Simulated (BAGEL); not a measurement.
**C2H5ClSi (SMILES ClC1C[SiH2]1): HF/def2-SVP (density fitting with qzvpp-jkfit)**

Aim: the vertical singlet–triplet gap of C2H5ClSi at HF/def2-SVP (density fitting with qzvpp-jkfit), from 2 runs. 

The calculation is run with BAGEL 1.2.2.

### 1 The system as given

The species is C2H5ClSi (9 atoms), meant as a singlet with charge 0. As SMILES, `ClC1C[SiH2]1`. The coordinates come from a PBE0-D4/def2-TZVP relaxation.

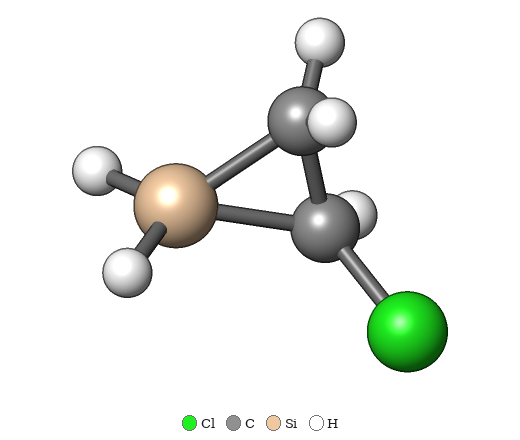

The structure, seen from a chosen angle (chlorine green, carbon grey, silicon light orange, hydrogen white).

### 2 The energy at HF/def2-SVP (density fitting with qzvpp-jkfit)

Contents of input.json:

```json
{ "bagel": [

{
  "title": "molecule",
  "basis": "svp",
  "df_basis": "qzvpp-jkfit",
  "angstrom": "true",
  "geometry": [
    { "atom": "Cl", "xyz": [   -0.610200,   -0.416600,   -2.254300 ] },
    { "atom": "C", "xyz": [   -0.442600,    0.373500,   -0.689900 ] },
    { "atom": "C", "xyz": [    0.930400,    0.305100,   -0.014300 ] },
    { "atom": "Si", "xyz": [   -0.417500,   -0.575100,    0.903900 ] },
    { "atom": "H", "xyz": [   -0.899600,    1.356600,   -0.714500 ] },
    { "atom": "H", "xyz": [    1.659300,   -0.322300,   -0.518200 ] },
    { "atom": "H", "xyz": [    1.345700,    1.248900,    0.324100 ] },
    { "atom": "H", "xyz": [   -0.452800,   -2.048100,    0.838700 ] },
    { "atom": "H", "xyz": [   -1.023900,    0.031800,    2.107300 ] }
  ]
},
{ "title": "hf", "charge": 0 },
{ "title": "print", "file": "orbitals.molden", "orbitals": "true" }

]}
```

The run is started by

```sh
$ BAGEL_NUM_THREADS=1 BAGEL input.json > input.out
```

Log:

```text
* using 1 threads per process

  ===============================================================
  ===============================================================

  *** Geometry ***

  { "atom" : "Cl", "xyz" : [     -1.153111,     -0.787260,     -4.260010 ] },
  { "atom" : "C", "xyz" : [     -0.836393,      0.705813,     -1.303722 ] },
  { "atom" : "C", "xyz" : [      1.758201,      0.576555,     -0.027023 ] },
  { "atom" : "Si", "xyz" : [     -0.788961,     -1.086781,      1.708123 ] },
  { "atom" : "H", "xyz" : [     -1.699998,      2.563602,     -1.350209 ] },
  { "atom" : "H", "xyz" : [      3.135623,     -0.609059,     -0.979256 ] },
  { "atom" : "H", "xyz" : [      2.543004,      2.360079,      0.612460 ] },
  { "atom" : "H", "xyz" : [     -0.855668,     -3.870348,      1.584913 ] },
  { "atom" : "H", "xyz" : [     -1.934891,      0.060093,      3.982220 ] },

  Number of auxiliary basis functions:      496

  Since a DF basis is specified, we compute 2- and 3-index integrals:
    o Being stored without compression. Storage requirement is 0.031 GB

  Number of basis functions:       89
  Number of electrons      :       48

    * METHOD: MOLECULE                             0.21

  *** RHF ***

  === Nuclear Repulsion ===
   202.0129070206

      * DIIS with orbital gradients will be used.

  === RHF iteration (svp) ===
      0       -826.61583171          0.01228510           0.07
      1       -826.70512173          0.00613443           0.07
      2       -826.72381309          0.00142271           0.07
      3       -826.72536432          0.00033523           0.07
      4       -826.72544343          0.00008864           0.07
      5       -826.72545023          0.00002198           0.07
      6       -826.72545100          0.00000880           0.07
      7       -826.72545113          0.00000226           0.07
      8       -826.72545114          0.00000077           0.07
      9       -826.72545114          0.00000037           0.07
     10       -826.72545114          0.00000015           0.07
     11       -826.72545114          0.00000006           0.07
     12       -826.72545114          0.00000002           0.07
     13       -826.72545114          0.00000001           0.07
    * SCF iteration converged.

    * Permanent dipole moment:
           (   -0.091795,    -0.184998,    -0.871053) a.u.

    * METHOD: HF                                   1.15

    * METHOD: PRINT                                0.01

  ===============================================================
```

Run time: 1.5 s. Hardware: 1 thread of Arm Neoverse V2, shared host; peak memory 0.12 GiB.

### 3 The triplet at the same level

input.json: that of step 2 with these lines changed.

```diff
@@ -19,4 +19,11 @@
 },
-{ "title": "hf", "charge": 0 },
-{ "title": "print", "file": "orbitals.molden", "orbitals": "true" }
+{
+  "title": "uhf",
+  "nopen": 2
+},
+{
+  "title": "print",
+  "file": "orbitals.molden",
+  "orbitals": "true"
+}
```

The run is started by

```sh
$ BAGEL_NUM_THREADS=1 BAGEL input.json > input.out
```

Log:

```text
* using 1 threads per process

  ===============================================================
  ===============================================================

  *** Geometry ***

  { "atom" : "Cl", "xyz" : [     -1.153111,     -0.787260,     -4.260010 ] },
  { "atom" : "C", "xyz" : [     -0.836393,      0.705813,     -1.303722 ] },
  { "atom" : "C", "xyz" : [      1.758201,      0.576555,     -0.027023 ] },
  { "atom" : "Si", "xyz" : [     -0.788961,     -1.086781,      1.708123 ] },
  { "atom" : "H", "xyz" : [     -1.699998,      2.563602,     -1.350209 ] },
  { "atom" : "H", "xyz" : [      3.135623,     -0.609059,     -0.979256 ] },
  { "atom" : "H", "xyz" : [      2.543004,      2.360079,      0.612460 ] },
  { "atom" : "H", "xyz" : [     -0.855668,     -3.870348,      1.584913 ] },
  { "atom" : "H", "xyz" : [     -1.934891,      0.060093,      3.982220 ] },

  Number of auxiliary basis functions:      496

  Since a DF basis is specified, we compute 2- and 3-index integrals:
    o Being stored without compression. Storage requirement is 0.031 GB

  Number of basis functions:       89
  Number of electrons      :       48

    * METHOD: MOLECULE                             0.21

  *** Open-shell HF ***

  === Nuclear Repulsion ===
   202.0129070206

      * DIIS with orbital gradients will be used.

  === UHF iteration (svp) ===
      0       -826.38998305          0.02175718           0.14
      1       -826.48728886          0.01126675           0.14
      2       -826.50685203          0.00494639           0.15
      3       -826.51375198          0.00180723           0.15
      4       -826.51871461          0.00126473           0.15
      5       -826.52170525          0.00115157           0.15
      6       -826.52734337          0.00091495           0.14
      7       -826.53216520          0.00071069           0.14
      8       -826.53605519          0.00047095           0.14
      9       -826.53770471          0.00031191           0.14
     10       -826.53750003          0.00054759           0.14
     11       -826.53797670          0.00024873           0.14
     12       -826.53813986          0.00015551           0.14
     13       -826.53818281          0.00008691           0.14
     14       -826.53821118          0.00006858           0.15
     15       -826.53823464          0.00004852           0.15
     16       -826.53824668          0.00003410           0.15
     17       -826.53825241          0.00001990           0.15
     18       -826.53825451          0.00001255           0.15
     19       -826.53825528          0.00000850           0.14
     20       -826.53825581          0.00000413           0.14
     21       -826.53825587          0.00000247           0.14
     22       -826.53825590          0.00000195           0.15
     23       -826.53825592          0.00000132           0.14
     24       -826.53825592          0.00000100           0.15
     25       -826.53825593          0.00000084           0.15
     26       -826.53825593          0.00000065           0.15
     27       -826.53825593          0.00000047           0.15
     28       -826.53825593          0.00000033           0.15
     29       -826.53825593          0.00000024           0.15
     30       -826.53825593          0.00000013           0.15
     31       -826.53825593          0.00000009           0.14
     32       -826.53825593          0.00000007           0.15
     33       -826.53825593          0.00000005           0.14
     34       -826.53825593          0.00000004           0.14
     35       -826.53825593          0.00000003           0.15
     36       -826.53825593          0.00000002           0.15
     37       -826.53825593          0.00000002           0.14
     38       -826.53825593          0.00000001           0.14
     39       -826.53825593          0.00000001           0.14
    * SCF iteration converged.

    * S^2 (UHF) is 2.0345

    * Permanent dipole moment:
           (   -0.504960,    -0.850965,     0.371896) a.u.

    * METHOD: UHF                                  5.95

    * METHOD: PRINT                                0.01

  ===============================================================
```

Run time: 6.3 s. Hardware: 1 thread of Arm Neoverse V2, shared host; peak memory 0.12 GiB.

### 4 What came out

At HF/def2-SVP (density fitting with qzvpp-jkfit):

| quantity | value |
| --- | --- |
| singlet: total energy | -826.72545 Eh |
| singlet: dipole moment | 2.28 D |
| singlet: HOMO energy | -9.65 eV |
| singlet: LUMO energy | 3.56 eV |
| singlet: HOMO–LUMO gap | 13.20 eV |
| triplet: total energy | -826.53826 Eh |
| triplet: dipole moment | 2.69 D |
| triplet: ⟨S²⟩ | 2.034 |
| vertical energy of the triplet above the singlet | 5.094 eV |

In words: At this shape the triplet lies 5.09 eV (491 kJ/mol) above the singlet.
